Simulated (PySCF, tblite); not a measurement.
# C₇H₁₂GaN: geometry, infrared bands and NMR shifts

Aim: predict the infrared bands and NMR shifts of C₇H₁₂GaN (`C[N@@H+]([GaH3-])c1ccccc1`).

Computed with tblite 0.8.0 and PySCF 2.14.0, with density-fitted response routines of our own, on a single molecule in the gas phase. Atoms are numbered from 0 throughout.

**1. Starting geometry**

21 atoms, charge 0, multiplicity 1; geometry from: force field or distance geometry start.

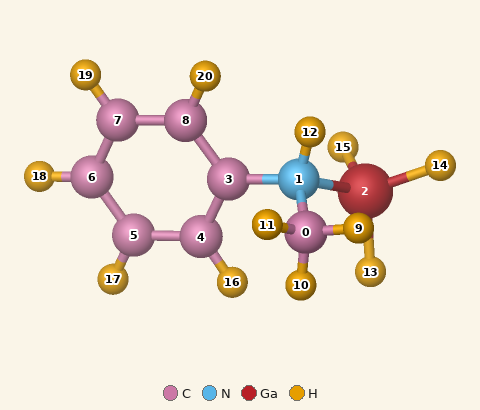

The starting geometry (carbon pink, nitrogen blue, gallium red, hydrogen amber), atoms numbered; sticks join atoms by distance.

**2. Relaxing the molecule with GFN2-xTB**

Job settings and geometry (Å):

```
{"job": {"kind": "relax", "xc": "GFN2-xTB", "basis": "xTB"}, "charge": 0, "multiplicity": 1}
C     -1.450200     0.048700     1.752400
N     -1.242700    -0.387300     0.361600
Ga    -2.372600     0.552000    -0.860500
C      0.159600    -0.268900    -0.000800
C      0.798000     0.979600    -0.047800
C      2.145200     1.074400    -0.403900
C      2.883200    -0.076000    -0.689700
C      2.272000    -1.325600    -0.620700
C      0.919700    -1.434500    -0.278700
H     -2.514100    -0.150700     2.059500
H     -1.270600     1.139200     1.861400
H     -0.797200    -0.507400     2.452300
H     -1.542900    -1.391900     0.326700
H     -2.368700     2.126000    -0.514000
H     -3.886300    -0.004300    -0.741200
H     -1.843300     0.341100    -2.352700
H      0.251300     1.892200     0.162600
H      2.628500     2.038700    -0.448700
H      3.928100    -0.000800    -0.947500
H      2.840500    -2.222400    -0.838600
H      0.453600    -2.405000    -0.232300
```

The run is started by

```bash
$ OMP_NUM_THREADS=1 python probes_run.py task.json out
```

This one command runs all jobs of the session in turn.

Standard output:

```text
step      E/eV     max force
  0    -685.61859    2.588
  1    -685.79809    1.825
  2    -685.93010    0.782
  3    -685.96971    0.526
  4    -685.98687    0.420
  5    -685.99644    0.210
  6    -686.00176    0.155
  7    -686.00637    0.239
  8    -686.01067    0.257
  9    -686.01360    0.155
 10    -686.01537    0.105
 11    -686.01675    0.105
 12    -686.01804    0.127
 13    -686.01938    0.118
 14    -686.02086    0.099
 15    -686.02242    0.117
 16    -686.02379    0.102
 17    -686.02479    0.065
 18    -686.02541    0.065
 19    -686.02585    0.046
 20    -686.02619    0.043
 21    -686.02645    0.040
 22    -686.02670    0.037
 23    -686.02699    0.048
 24    -686.02728    0.051
 25    -686.02753    0.041
 26    -686.02776    0.042
 27    -686.02804    0.041
 28    -686.02836    0.046
 29    -686.02868    0.039
 30    -686.02900    0.043
 31    -686.02938    0.061
 32    -686.02985    0.076
 33    -686.03038    0.067
 34    -686.03085    0.043
 35    -686.03118    0.034
 36    -686.03143    0.044
 37    -686.03165    0.047
 38    -686.03187    0.040
 39    -686.03210    0.043
 40    -686.03233    0.034
 41    -686.03258    0.040
 42    -686.03280    0.030
 43    -686.03301    0.029
 44    -686.03322    0.034
 45    -686.03345    0.043
 46    -686.03365    0.041
 47    -686.03379    0.021
 48    -686.03389    0.019
 49    -686.03397    0.021
 50    -686.03406    0.025
 51    -686.03413    0.018
 52    -686.03419    0.013
 53    -686.03423    0.016
 54    -686.03430    0.020
 55    -686.03439    0.023
 56    -686.03450    0.023
 57    -686.03459    0.022
 58    -686.03466    0.019
 59    -686.03475    0.023
 60    -686.03488    0.030
 61    -686.03505    0.036
 62    -686.03522    0.037
 63    -686.03537    0.027
 64    -686.03553    0.029
 65    -686.03569    0.032
 66    -686.03581    0.021
 67    -686.03589    0.023
 68    -686.03597    0.023
 69    -686.03607    0.029
 70    -686.03621    0.039
 71    -686.03638    0.031
 72    -686.03649    0.028
 73    -686.03659    0.029
 74    -686.03672    0.039
 75    -686.03685    0.037
 76    -686.03695    0.023
 77    -686.03703    0.026
 78    -686.03712    0.026
 79    -686.03726    0.040
 80    -686.03745    0.048
 81    -686.03762    0.030
 82    -686.03775    0.030
 83    -686.03786    0.037
 84    -686.03799    0.037
 85    -686.03818    0.043
 86    -686.03840    0.030
 87    -686.03856    0.029
 88    -686.03871    0.031
 89    -686.03894    0.035
 90    -686.03923    0.036
 91    -686.03955    0.043
 92    -686.03990    0.050
 93    -686.04028    0.050
 94    -686.04068    0.044
 95    -686.04105    0.037
 96    -686.04134    0.039
 97    -686.04155    0.036
 98    -686.04168    0.026
 99    -686.04177    0.021
100    -686.04184    0.016
101    -686.04188    0.012
102    -686.04192    0.014
103    -686.04197    0.013
104    -686.04202    0.013
105    -686.04206    0.013
106    -686.04210    0.012
107    -686.04214    0.014
108    -686.04217    0.015
109    -686.04221    0.015
110    -686.04226    0.014
111    -686.04232    0.016
112    -686.04237    0.012
113    -686.04240    0.010
```

The steps of the relaxation: (not every step is listed)

```tsv
step	energy from step 0 (eV)	largest force (eV/Å)
0	0.0000	2.5876
1	-0.1795	1.8250
2	-0.3115	0.7818
3	-0.3511	0.5261
4	-0.3683	0.4202
5	-0.3778	0.2105
6	-0.3832	0.1554
7	-0.3878	0.2392
8	-0.3921	0.2566
18	-0.4068	0.0646
28	-0.4098	0.0462
38	-0.4133	0.0399
48	-0.4153	0.0192
58	-0.4161	0.0186
68	-0.4174	0.0227
78	-0.4185	0.0257
88	-0.4201	0.0314
98	-0.4231	0.0257
108	-0.4236	0.0148
109	-0.4236	0.0151
110	-0.4237	0.0144
111	-0.4237	0.0162
112	-0.4238	0.0117
113	-0.4238	0.0100
```

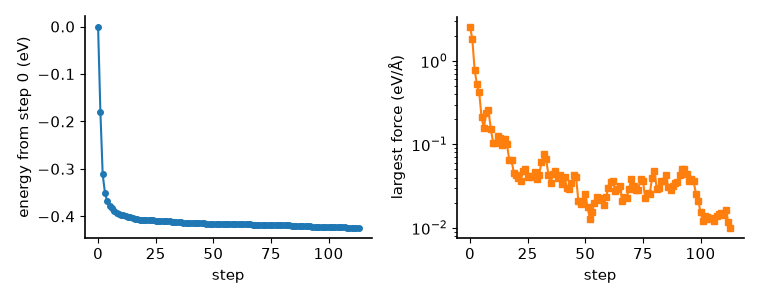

Energy and force, step by step.

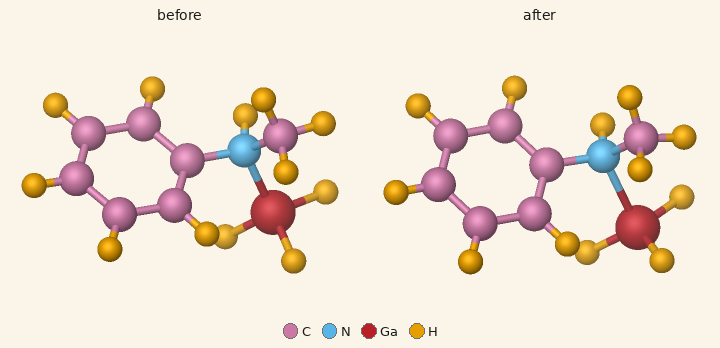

The geometry before (left) and after (right).

Close pairs (by a distance rule), those that changed most:

```tsv
bond	before (Å)	after (Å)	change (Å)
N1–Ga2	1.911	2.098	+0.187
Ga2–H14	1.617	1.540	-0.077
Ga2–H13	1.612	1.536	-0.076
Ga2–H15	1.597	1.532	-0.066
C3–C8	1.419	1.387	-0.032
C0–H9	1.125	1.094	-0.032
N1–H12	1.049	1.023	-0.026
C0–H10	1.111	1.090	-0.020
```

The next job starts from the end point, and lists it.

**3. Harmonic vibrations with GFN2-xTB**

Job settings and geometry (Å):

```
{"job": {"kind": "ir", "xc": "GFN2-xTB", "basis": "xTB"}, "charge": 0, "multiplicity": 1}
C     -1.475573    -0.053903     1.735568
N     -1.202339    -0.405936     0.337793
Ga    -2.416599     0.799855    -0.875976
C      0.189107    -0.316186    -0.004808
C      0.736081     0.938724    -0.229809
C      2.070738     1.056689    -0.570627
C      2.859202    -0.076454    -0.693136
C      2.309054    -1.328823    -0.481913
C      0.973596    -1.452372    -0.134803
H     -2.558626    -0.043823     1.886653
H     -1.096952     0.950168     1.929049
H     -1.009327    -0.756071     2.432795
H     -1.500188    -1.374502     0.197374
H     -2.388814     2.161559    -0.165980
H     -3.725045     0.007668    -0.695829
H     -1.719127     0.694256    -2.235346
H      0.096074     1.811121    -0.147483
H      2.493151     2.033483    -0.749640
H      3.899345     0.017064    -0.966200
H      2.917788    -2.214078    -0.588783
H      0.539537    -2.431497     0.020629
```

Standard output:

```text
mode    cm-1     km/mol
  1      42.0      3.55
  2      80.4      1.04
  3     153.7      3.22
  4     161.6      1.67
  5     173.5      4.06
  6     192.5     20.50
  7     207.6      0.26
  8     305.4     12.85
  9     376.8      0.43
 10     419.9     23.33
 11     446.8     62.24
 12     480.0     63.26
 13     501.6     33.74
 14     551.4     18.70
 15     592.7      4.23
 16     664.2      4.23
 17     678.6    454.05
 18     731.1    331.48
 19     759.8    253.34
 20     761.2    156.37
 21     799.7     16.10
 22     860.9      1.03
 23     891.2      0.31
 24     923.1      0.01
 25     931.8      0.05
 26     971.7    100.07
 27     978.5      5.35
 28    1050.3     17.87
 29    1078.3      1.10
 30    1105.4     19.96
 31    1120.8      6.07
 32    1142.5     46.46
 33    1177.8      0.48
 34    1185.5      3.56
 35    1229.5     46.79
 36    1269.8      5.01
 37    1309.8     14.27
 38    1341.6     26.61
 39    1407.3      1.71
 40    1445.5      9.21
 41    1459.3     10.12
 42    1464.4      7.60
 43    1472.0     32.62
 44    1524.9      8.21
 45    1593.6     15.47
 46    1597.2      4.56
 47    1818.3    467.48
 48    1847.2    480.09
 49    2961.4     36.56
 50    2966.1     13.25
 51    3010.2      5.19
 52    3016.0     25.96
 53    3058.5     25.73
 54    3086.8      6.34
 55    3094.4     37.24
 56    3103.0     31.98
 57    3249.0      7.80
```

The strongest bands and the atoms that carry them (share of the mass-weighted mode):

```tsv
cm⁻¹	km/mol	atoms
480	63.3	H15 26 %, H13 20 %, N1 16 %
679	454.1	H13 37 %, H15 30 %, H14 27 %
731	331.5	H15 62 %, H14 24 %, H13 12 %
760	253.3	H13 27 %, H14 22 %
761	156.4	H13 28 %, H14 21 %
972	100.1	H12 57 %, H10 16 %, H11 13 %
1818	467.5	H14 54 %, H13 43 %
1847	480.1	H15 71 %, H13 18 %
```

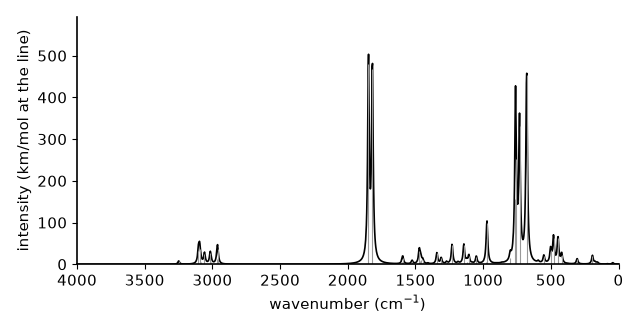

The infrared spectrum from these modes, unscaled. Lines are broadened to a width of 14 cm⁻¹ (Lorentzian).

**4. NMR shieldings: PBE0/pcSseg-1**

The job, as its differences from that of step 3:

```diff
@@ -1,2 +1,2 @@
-{"job": {"kind": "ir", "xc": "GFN2-xTB", "basis": "xTB"}, "charge": 0, "multiplicity": 1}
+{"job": {"kind": "nmr", "xc": "PBE0", "basis": "pcSseg-1"}, "charge": 0, "multiplicity": 1}
 C     -1.475573    -0.053903     1.735568
```

Level: GIAO PBE0/pcSseg-1 NMR shielding, non-relativistic, gas phase.

Standard output:

```text
coarse grid: 78464 points
cycle   1  E = -2252.5740144075  dE =  8.013e-01  |g| = 9.606e-01  |ddm| = 4.414e+00
cycle   2  E = -2252.5425861534  dE =  3.143e-02  |g| = 1.066e+00  |ddm| = 1.243e+00
cycle   3  E = -2252.6586908677  dE = -1.161e-01  |g| = 1.288e-01  |ddm| = 7.059e-01
cycle   4  E = -2252.6609448292  dE = -2.254e-03  |g| = 7.430e-02  |ddm| = 1.887e-01
cycle   5  E = -2252.6623675253  dE = -1.423e-03  |g| = 1.169e-02  |ddm| = 8.162e-02
cycle   6  E = -2252.6623960437  dE = -2.852e-05  |g| = 3.167e-03  |ddm| = 1.453e-02
cycle   7  E = -2252.6623984565  dE = -2.413e-06  |g| = 9.028e-04  |ddm| = 3.653e-03
final grid: 167208 points
cycle   8  E = -2252.6623716583  dE =  1.051e-07  |g| = 1.325e-03  |ddm| = 4.309e-03
cycle   9  E = -2252.6623709459  dE =  7.124e-07  |g| = 2.136e-03  |ddm| = 3.140e-03
cycle  10  E = -2252.6623720858  dE = -1.140e-06  |g| = 1.691e-04  |ddm| = 1.990e-03
cycle  11  E = -2252.6623720930  dE = -7.221e-09  |g| = 3.232e-05  |ddm| = 1.847e-04
cycle  12  E = -2252.6623720933  dE = -2.365e-10  |g| = 6.789e-06  |ddm| = 3.905e-05
converged SCF energy = -2252.6623720933

GIAO shielding tensors (ppm)
atom      isotropic    diamagn.    paramagn.     s11        s22        s33       span
  0 C      139.973     247.512    -107.539    116.434    123.032    180.452     64.018
  1 N      196.241     325.638    -129.397    172.725    177.389    238.608     65.883
  2 Ga    1456.277    2638.893   -1182.616   1356.944   1446.587   1565.300    208.357
  3 C       33.264     259.087    -225.822    -61.314     18.876    142.231    203.545
  4 C       56.116     252.829    -196.712    -41.851     32.798    177.402    219.252
  5 C       50.719     253.708    -202.989    -59.198     32.856    178.500    237.698
  6 C       54.100     254.765    -200.665    -54.469     36.685    180.084    234.553
  7 C       52.338     254.120    -201.782    -55.780     35.999    176.794    232.573
  8 C       61.011     251.997    -190.986    -33.723     55.819    160.936    194.659
  9 H       28.253      29.144      -0.891     23.395     26.586     34.778     11.383
 10 H       28.733      30.673      -1.940     25.072     27.743     33.383      8.311
 11 H       28.977      30.041      -1.064     23.920     27.162     35.848     11.928
 12 H       28.208      35.929      -7.722     22.082     25.903     36.638     14.556
 13 H       27.277      30.355      -3.078     21.045     24.263     36.522     15.477
 14 H       27.514      30.159      -2.645     20.200     24.085     38.258     18.057
 15 H       27.827      29.883      -2.057     20.632     25.826     37.022     16.389
 16 H       23.373      33.260      -9.887     18.312     21.662     30.146     11.834
 17 H       23.890      30.287      -6.398     20.331     24.072     27.266      6.935
 18 H       24.122      29.141      -5.019     20.753     25.085     26.527      5.775
 19 H       24.072      29.503      -5.432     20.486     24.770     26.958      6.472
 20 H       24.542      33.332      -8.790     20.767     23.665     29.193      8.426
```

Run time: 55 s. Hardware: 1 thread of Arm Neoverse V1, shared host; peak memory 1.2 GiB.

The references, computed at this level on geometries of the same kind, shield at (ppm): ¹H TMS 31.72, ¹³C TMS 186.9, ¹⁵N NH3 267.7. Their shielding less the atom's gives the shift. The references are single molecules in the gas phase, so shifts against H2O, NH3, PH3, H3PO4 or CFCl3 are not on the usual liquid scales and can be off by tens of ppm. Atoms listed in one row are averaged.

```tsv
atoms	environment	σ (ppm)	δ (ppm)
C3	aromatic carbon bearing nitrogen	33.3	153.7
C5, C7	aromatic CH	51.5	135.4
C6	aromatic CH	54.1	132.8
C4, C8	aromatic CH	58.6	128.4
C0	methyl carbon bonded to N	140.0	47.0
H16, H20	hydrogen on an aromatic CH	23.96	7.76
H17, H19	hydrogen on an aromatic CH	23.98	7.74
H18	hydrogen on an aromatic CH	24.12	7.60
H13, H14, H15	hydrogen on a Ga bonded to N	27.54	4.18
H12	hydrogen on a donor nitrogen of a Lewis adduct	28.21	3.51
H9, H10, H11	hydrogen on a methyl carbon bonded to N	28.65	3.06
N1	donor nitrogen of a Lewis adduct	196.2	71.5
Ga2	Ga bonded to N, 3 H	1456	–
```

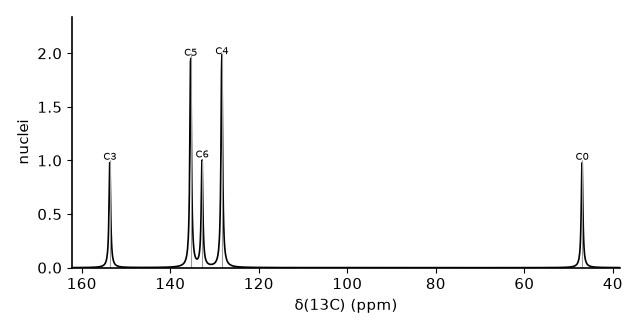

¹³C lines at the computed shifts, without couplings. Lines are broadened to a width of 0.43 ppm (Lorentzian).

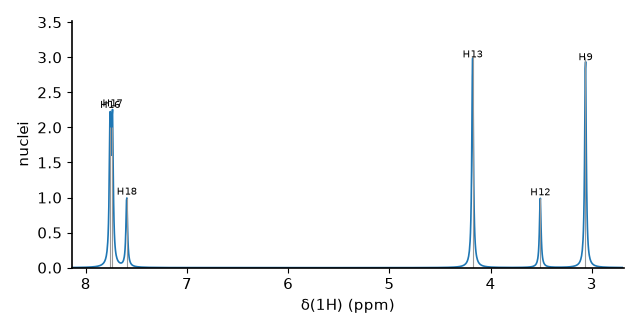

¹H lines at the computed shifts, without couplings. Lines are broadened to a width of 0.02 ppm (Lorentzian).

The run also stored atomic charges by several schemes (e):

```tsv
atoms	Mulliken	IAO	Hirshfeld	ESP fit
C0	-0.10	-0.30	-0.05	-0.20
N1	-0.67	-0.28	-0.06	-0.48
Ga2	0.27	0.20	0.21	0.53
C3	0.06	0.09	0.05	0.31
C4, C8	-0.04	-0.16	-0.05	-0.20
C5, C7	-0.06	-0.14	-0.04	-0.16
C6	-0.07	-0.15	-0.05	-0.13
```

IAO charges:

C0 -0.30; N1 -0.28; Ga2 0.20; C3 0.09; C4 -0.15; C5 -0.14; C6 -0.15; C7 -0.14; C8 -0.18; H9 0.16; H10 0.17; H11 0.15; H12 0.28; H13 -0.17; H14 -0.17; H15 -0.16; H16 0.17; H17 0.16; H18 0.16; H19 0.16; H20 0.15

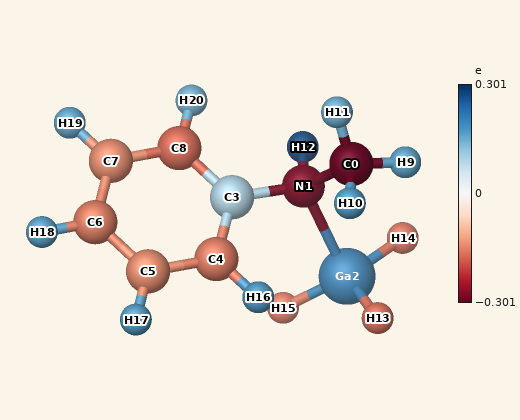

IAO charges, as colours on the atoms.

Mayer bond orders: C0–N1 0.92, N1–Ga2 0.28, N1–C3 0.84, C3–C4 1.43, C4–C5 1.44, C5–C6 1.42, C6–C7 1.45, C7–C8 1.43, C8–C3 1.43.

Ring of atoms C3, C4, C5, C6, C7, C8: NICS(0) -9.5, NICS(1) -11.4, NICS(1)zz -28.2 ppm (means of both faces).

**5. What came out**

| quantity | value |
| --- | --- |
| strongest single infrared mode (GFN2-xTB) | 1847 cm⁻¹, 480 km/mol |
| zero-point energy (GFN2-xTB) | 101.2 kcal/mol |
| ¹³C shifts against TMS (PBE0/pcSseg-1, means over atoms taken as alike) | 153.7, 135.4, 132.8, 128.4, 47.0 ppm |
| ¹H shifts against TMS (PBE0/pcSseg-1, means over atoms taken as alike) | 7.76, 7.74, 7.60, 4.18, 3.51, 3.06 ppm |
| ¹⁵N shifts against NH3 (PBE0/pcSseg-1) | 71.5 ppm |
| shieldings of Ga (PBE0/pcSseg-1) | Ga2 1456.3 ppm |

The optimisation took 113 steps and gained 0.424 eV; among the close pairs (by a distance rule), N1–Ga2 changed most, from 1.911 to 2.098 Å. All 57 modes are real, so the xTB geometry is a minimum. The strongest single mode, at 1847 cm⁻¹, moves mainly H15. GFN2-xTB is a fitted tight-binding method: band positions and strengths are rough. Its intensities can rank the bands wrongly. NICS(1)zz of -28 ppm above the planar ring from C3 marks a diatropic (aromatic) ring current. Spin-orbit coupling is left out, which matters for shieldings and couplings at and beside the heavy atoms.
